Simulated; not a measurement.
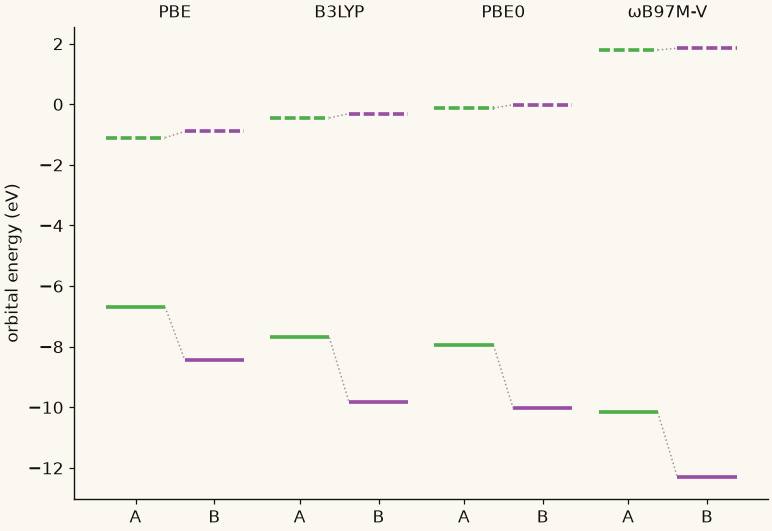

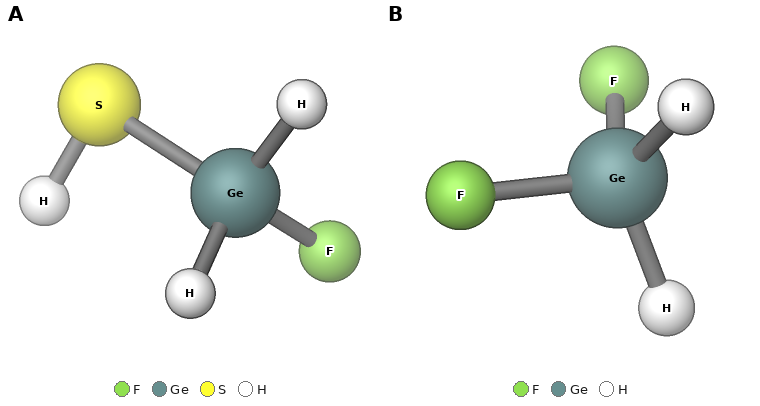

One change: A, GeH₃SF (SMILES [F][GeH2][SH]), becomes B, GeH₂F₂ (SMILES [F][GeH2][F]). SH on Ge is replaced by F. HOMO (solid) and LUMO (dashed) computed in def2-TZVPP at PBE0-D4/def2-TZVP geometries, both minima by their frequencies, gas phase. Empty levels above zero depend strongly on the basis.

### What does the change do to HOMO and LUMO?

PBE: the HOMO falls by 1.76 eV, the LUMO rises by 0.21 eV, and the separation goes from 5.58 to 7.55 eV. B3LYP: the HOMO falls by 2.14 eV, the LUMO rises by 0.14 eV, and the separation goes from 7.24 to 9.52 eV. PBE0: the HOMO falls by 2.09 eV, the LUMO rises by 0.11 eV, and the separation goes from 7.83 to 10.02 eV. ωB97M-V: the HOMO falls by 2.15 eV, the LUMO rises by 0.06 eV, and the separation goes from 11.96 to 14.17 eV.

### Do the functionals agree on the effect?

They agree on the direction for both levels; the HOMO shift lies between −2.15 and −1.76 eV and the LUMO shift between 0.06 and 0.21 eV, while the separations themselves differ by up to 6.6 eV between functionals.
